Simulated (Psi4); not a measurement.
Run report: N₂, single-point calculation

N₂, SMILES N#N, computed with CCSD(T)/aug-cc-pVDZ, RHF (Psi4 1.11).

The geometry comes from this level: PBE0-D4/def2-TZVP.

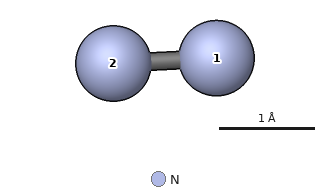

*The structure (ball-and-stick view, seen at a tilt; atoms are numbered from 1 in the order of the input).*

Bond lengths as drawn: N–N 1.09 Å.

### The input (job.py)
```python
import psi4

psi4.set_memory('1600 MB')
psi4.set_num_threads(1)
psi4.core.set_output_file('psi4.out', False)

geom = psi4.geometry("""
0 1
N      0.465500    -0.150300     0.239800
N     -0.465500     0.150300    -0.239800
symmetry c1
""")

psi4.set_options({
    'basis': 'aug-cc-pVDZ',
    'scf_type': 'pk',
    'num_frozen_docc': 2,
    'level_shift': 0.5,
})

energy_value = psi4.energy("ccsd(t)")
print(f'ccsd(t) energy: {energy_value:.10f} Eh')
for k, v in sorted(psi4.core.scalar_variables().items()):
    print(f'{k:45s} {v:18.10f}')
```

Run as:
```bash
python job.py
```

### Output
```
=> Loading Basis Set <=

    Name: AUG-CC-PVDZ
    Role: ORBITAL
    Keyword: BASIS

         ---------------------------------------------------------
                                   SCF
                              RHF Reference
                        1 Threads,   1525 MiB Core
         ---------------------------------------------------------

  ==> Geometry <==

    Molecular point group: c1
    Full point group: D_inf_h

    Geometry (in Angstrom), charge = 0, multiplicity = 1:

       Center              X                  Y                   Z               Mass
    ------------   -----------------  -----------------  -----------------  -----------------
         N            0.544779202980     0.000000000000     0.000000000000    14.003074004430
         N           -0.544779202980    -0.000000000000     0.000000000000    14.003074004430

  Running in c1 symmetry.

  Rotational constants: A = ************  B =      2.02816  C =      2.02816 [cm^-1]
  Rotational constants: A = ************  B =  60802.68807  C =  60802.68807 [MHz]
  Nuclear repulsion =   23.798341769446306

  Charge       = 0
  Multiplicity = 1
  Electrons    = 14
  Nalpha       = 7
  Nbeta        = 7

  ==> Algorithm <==

  SCF Algorithm Type is PK.
  DIIS enabled.
  MOM disabled.
  Fractional occupation disabled.
  Guess Type is SAD.
  Energy threshold   = 1.00e-08
  Density threshold  = 1.00e-08
  Integral threshold = 1.00e-12

  ==> Primary Basis <==

  Basis Set: AUG-CC-PVDZ
    Blend: AUG-CC-PVDZ
    Number of shells: 18
    Number of basis functions: 46
    Number of Cartesian functions: 50
    Spherical Harmonics?: true
    Max angular momentum: 2

  ==> Integral Setup <==

  Using in-core PK algorithm.
   Calculation information:
      Number of atoms:                   2
      Number of AO shells:              18
      Number of primitives:             50
      Number of atomic orbitals:        50
      Number of basis functions:        46

      Integral cutoff                 1.00e-12
      Number of threads:                 1

  Performing in-core PK
  Using 1169642 doubles for integral storage.
  We computed 14706 shell quartets total.
  Whereas there are 14706 unique shell quartets.

  ==> DiskJK: Disk-Based J/K Matrices <==

    J tasked:                  Yes
    K tasked:                  Yes
    wK tasked:                  No
    Memory [MiB]:             1144
    Schwarz Cutoff:          1E-12

  Minimum eigenvalue in the overlap matrix is 1.6581536476E-04.
  Reciprocal condition number of the overlap matrix is 3.9466821621E-05.
    Using symmetric orthogonalization.

  ==> Pre-Iterations <==

  SCF Guess: Superposition of Atomic Densities via on-the-fly atomic UHF (no occupation information).

   -------------------------
    Irrep   Nso     Nmo
   -------------------------
     A         46      46
   -------------------------
    Total      46      46
   -------------------------

  ==> Iterations <==

                        Total Energy        Delta E     RMS |[F,P]|

   @RHF iter SAD:  -108.05957784949379   -1.08060e+02   0.00000e+00
   @RHF iter   1:  -108.95513465191166   -8.95557e-01   2.16665e-03 DIIS/ADIIS
   @RHF iter   2:  -108.96124531077935   -6.11066e-03   3.99572e-04 DIIS/ADIIS
   @RHF iter   3:  -108.96147530968560   -2.29999e-04   7.48976e-05 DIIS
   @RHF iter   4:  -108.96148599946822   -1.06898e-05   1.40256e-05 DIIS
   @RHF iter   5:  -108.96148633940389   -3.39936e-07   3.23980e-06 DIIS
   @RHF iter   6:  -108.96148636208889   -2.26850e-08   3.91656e-07 DIIS
   @RHF iter   7:  -108.96148636244915   -3.60259e-10   3.27798e-08 DIIS
   @RHF iter   8:  -108.96148636245164   -2.48690e-12   2.96327e-09 DIIS
  Energy and wave function converged.

  ==> Post-Iterations <==

    Orbital Energies [Eh]
    ---------------------

    Doubly Occupied:

       1A    -15.695826     2A    -15.692230     3A     -1.485370
       4A     -0.778486     5A     -0.634998     6A     -0.618949
       7A     -0.618949

    Virtual:

       8A      0.103769     9A      0.126773    10A      0.126773
      11A      0.140282    12A      0.150120    13A      0.150120
      14A      0.196214    15A      0.255453    16A      0.255453
      17A      0.325517    18A      0.586378    19A      0.586378
      20A      0.689536    21A      0.720040    22A      0.801548
      23A      0.801548    24A      0.867493    25A      0.867493
      26A      0.946966    27A      0.984081    28A      0.984081
      29A      1.083933    30A      1.083933    31A      1.132334
      32A      1.349709    33A      1.384473    34A      1.384473
      35A      1.906423    36A      2.230071    37A      2.230071
      38A      2.240961    39A      2.240961    40A      2.657457
      41A      2.657457    42A      2.972848    43A      2.991540
      44A      3.141883    45A      3.141883    46A      3.363055

    Final Occupation by Irrep:
              A
    DOCC [     7 ]
    NA   [     7 ]
    NB   [     7 ]

  @RHF Final Energy:  -108.96148636245164

   => Energetics <=

    Nuclear Repulsion Energy =             23.7983417694463064
    One-Electron Energy =                -194.4700407148699242
    Two-Electron Energy =                  61.7102125829719910
    Total Energy =                       -108.9614863624516374

Computation Completed

Properties will be evaluated at   0.000000,   0.000000,   0.000000 [a0]

Properties computed using the SCF density matrix

 Multipole Moments:

 ------------------------------------------------------------------------------------
     Multipole            Electronic (a.u.)      Nuclear  (a.u.)        Total (a.u.)
 ------------------------------------------------------------------------------------

 L = 1.  Multiply by 2.5417464519 to convert [e a0] to [Debye]
 Dipole X            :          0.0000000            0.0000000            0.0000000
 Dipole Y            :          0.0000000            0.0000000            0.0000000
 Dipole Z            :          0.0000000            0.0000000            0.0000000
 Magnitude           :                                                    0.0000000

 ------------------------------------------------------------------------------------

	total time  =          1 seconds =       0.02 minutes
 MINTS: Wrapper to libmints.

   Calculation information:
      Number of threads:                 1
      Number of atoms:                   2
      Number of AO shells:              18
      Number of SO shells:              18
      Number of primitives:             50
      Number of atomic orbitals:        50
      Number of basis functions:        46

      Number of irreps:                  1
      Integral cutoff                 1.00e-12
      Number of functions per irrep: [  46 ]

 OEINTS: Overlap, kinetic, potential, dipole, and quadrupole integrals
         stored in file 35.

      Computing two-electron integrals...done
      Computed 144253 non-zero two-electron integrals.
        Stored in file 33.

	Wfn Parameters:
	--------------------
	Wavefunction         = CCSD_T
	Number of irreps     = 1
	Number of MOs        = 46
	Number of active MOs = 44
	AO-Basis             = NONE
	Semicanonical        = false
	Reference            = RHF
	Print Level          = 1

	IRREP	# MOs	# FZDC	# DOCC	# SOCC	# VIRT	# FZVR
	-----	-----	------	------	------	------	------
	 A	   46	    2	    5	    0	    39	    0
	Transforming integrals...
	IWL integrals will be deleted.
	(OO|OO)...
	Presorting SO-basis two-electron integrals.
	Sorting File: SO Ints (nn|nn) nbuckets = 1
	Constructing frozen core operators
	Starting first half-transformation.
	Sorting half-transformed integrals.
	First half integral transformation complete.
	Starting second half-transformation.
	Two-electron integral transformation complete.
	(OO|OV)...
	Starting second half-transformation.
	Two-electron integral transformation complete.
	(OO|VV)...
	Starting second half-transformation.
	Two-electron integral transformation complete.
	(OV|OO)...
	Starting first half-transformation.
	Sorting half-transformed integrals.
	First half integral transformation complete.
	Starting second half-transformation.
	Two-electron integral transformation complete.
	(OV|OV)...
	Starting second half-transformation.
	Two-electron integral transformation complete.
	(OV|VV)...
	Starting second half-transformation.
	Two-electron integral transformation complete.
	(VV|OO)...
	Starting first half-transformation.
	Sorting half-transformed integrals.
	First half integral transformation complete.
	Starting second half-transformation.
	Two-electron integral transformation complete.
	(VV|OV)...
	Starting second half-transformation.
	Two-electron integral transformation complete.
	(VV|VV)...
	Starting second half-transformation.
	Two-electron integral transformation complete.
	Frozen core energy     =   -101.12239784434324

	Size of irrep 0 of <ab|cd> integrals:      2.313 (MW) /     18.508 (MB)
	Total:                                     2.313 (MW) /     18.508 (MB)

	Size of irrep 0 of <ia|bc> integrals:      0.297 (MW) /      2.373 (MB)
	Total:                                     0.297 (MW) /      2.373 (MB)

	Size of irrep 0 of tijab amplitudes:       0.038 (MW) /      0.304 (MB)
	Total:                                     0.038 (MW) /      0.304 (MB)

	Nuclear Rep. energy          =     23.79834176944631
	SCF energy                   =   -108.96148636245164
	One-electron energy          =    -55.00135728548767
	Two-electron energy          =     23.36392699793319
	Reference energy             =   -108.96148636245141

	total time  =          1 seconds =       0.02 minutes
            **************************
            *                        *
            *        CCENERGY        *
            *                        *
            **************************

    Nuclear Rep. energy (wfn)     =   23.798341769446306
    SCF energy          (wfn)     = -108.961486362451637
    Reference energy    (file100) = -108.961486362451410

    Input parameters:
    -----------------
    Wave function   =     CCSD_T
    Reference wfn   =     RHF
    Brueckner       =     No
    Memory (Mbytes) =     1600.0
    Maxiter         =     50
    R_Convergence   =     1.0e-07
    E_Convergence   =     1.0e-06
    Restart         =     Yes
    DIIS            =     Yes
    AO Basis        =     NONE
    ABCD            =     NEW
    Cache Level     =     2
    Cache Type      =     LOW
    Print Level     =     1
    Num. of threads =     1
    # Amps to Print =     10
    Print MP2 Amps? =     No
    Analyze T2 Amps =     No
    Print Pair Ener =     No
    Local CC        =     No
    SCS-MP2         =     False
    SCSN-MP2        =     False
    SCS-CCSD        =     False

MP2 correlation energy -0.3147613303054873
                Solving CC Amplitude Equations
                ------------------------------
  Iter             Energy              RMS        T1Diag      D1Diag    New D1Diag    D2Diag
  ----     ---------------------    ---------   ----------  ----------  ----------   --------
     0        -0.314761330305487    0.000e+00    0.000000    0.000000    0.000000    0.159616
     1        -0.304288109058961    5.531e-02    0.010751    0.020778    0.020778    0.154373
     2        -0.315123021634252    2.215e-02    0.010913    0.020253    0.020253    0.164368
     3        -0.317650165290215    8.700e-03    0.012567    0.022841    0.022841    0.169848
     4        -0.317938077896890    2.323e-03    0.012758    0.023012    0.023012    0.171446
     5        -0.317992288644578    4.846e-04    0.012793    0.023054    0.023054    0.171752
     6        -0.317991039503043    1.123e-04    0.012786    0.023047    0.023047    0.171771
     7        -0.317993942555145    2.501e-05    0.012784    0.023046    0.023046    0.171778
     8        -0.317994029974421    6.907e-06    0.012784    0.023046    0.023046    0.171779
     9        -0.317993850289122    1.624e-06    0.012784    0.023046    0.023046    0.171779
    10        -0.317993890833717    5.014e-07    0.012783    0.023046    0.023046    0.171779
    11        -0.317993888098167    1.511e-07    0.012783    0.023046    0.023046    0.171779
    12        -0.317993892554557    4.188e-08    0.012783    0.023046    0.023046    0.171779

    Iterations converged.

    Largest TIA Amplitudes:
              3  21         0.0187413216
              4  22         0.0187413216
              2   3        -0.0167938917
              3  29         0.0096431795
              4  28        -0.0096431795
              1  13        -0.0091182170
              3   4         0.0089404640
              4   5         0.0089404640
              2   6         0.0080058757
              1  24         0.0075587087

    Largest TIjAb Amplitudes:
      3   3   1   1        -0.0531672035
      4   4   2   2        -0.0531672035
      3   3   1   7        -0.0512238145
      3   3   7   1        -0.0512238145
      4   4   2   8        -0.0512238145
      4   4   8   2        -0.0512238145
      3   3   7   7        -0.0501589131
      4   4   8   8        -0.0501589131
      3   4   1   2        -0.0331801833
      4   3   2   1        -0.0331801833

    SCF energy       (wfn)                    = -108.961486362451637
    Reference energy (file100)                = -108.961486362451410

    Opposite-spin MP2 correlation energy      =   -0.230943790422555
    Same-spin MP2 correlation energy          =   -0.083817539882933
    Singles MP2 correlation energy            =   -0.000000000000000
    MP2 correlation energy                    =   -0.314761330305487
      * MP2 total energy                      = -109.276247692756897

    Opposite-spin CCSD correlation energy     =   -0.249296002835486
    Same-spin CCSD correlation energy         =   -0.068697889719070
    Singles CCSD correlation energy           =    0.000000000000000
    CCSD correlation energy                   =   -0.317993892554557
      * CCSD total energy                     = -109.279480255005964

            **************************
            *                        *
            *        CCTRIPLES       *
            *                        *
            **************************

    Wave function   =    CCSD_T
    Reference wfn   =      RHF

    Nuclear Rep. energy (wfn)                =   23.798341769446306
    SCF energy          (wfn)                = -108.961486362451637
    Reference energy    (file100)            = -108.961486362451410
    CCSD energy         (file100)            =   -0.317993892554557
    Total CCSD energy   (file100)            = -109.279480255005964

    Number of ijk index combinations:               35
    Approx. words needed per explicit thread:          237276
    Number of threads for explicit ijk threading:    1

    MKL num_threads set to 1 for explicit threading.

    (T) energy                                =   -0.013146614430902
      * CCSD(T) total energy                  = -109.292626869436873
```

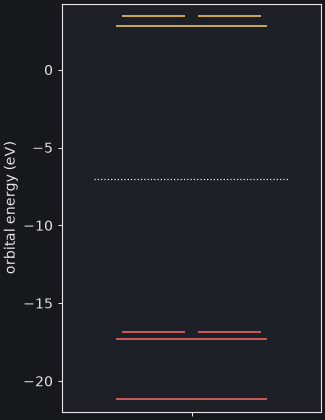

*Orbital energies near the frontier (SCF reference); the dotted line parts filled from empty levels, and levels within 0.02 eV of each other stand side by side.*

Highest filled −16.84 eV, lowest empty 2.82 eV, 19.66 eV apart.

### Key numbers

- outcome: converged
- total energy: −109.292627 hartree
- SCF energy: −108.961486 hartree
- MP2 energy: −109.276248 hartree
- CCSD energy: −109.279480 hartree
- correlation energy: −0.331141 hartree
- (T) correction: −0.013147 hartree
- basis functions: 46
- T1 diagnostic: 0.013
- HOMO of the SCF reference: −16.84 eV
- LUMO of the SCF reference: 2.82 eV
- hardware: 1 thread of AMD EPYC (Zen 3), 16 GiB of memory available, shared host
- wall time: 5.4 s (CPU time 3.3 s; the host was busy)
- peak memory: 0.24 GiB
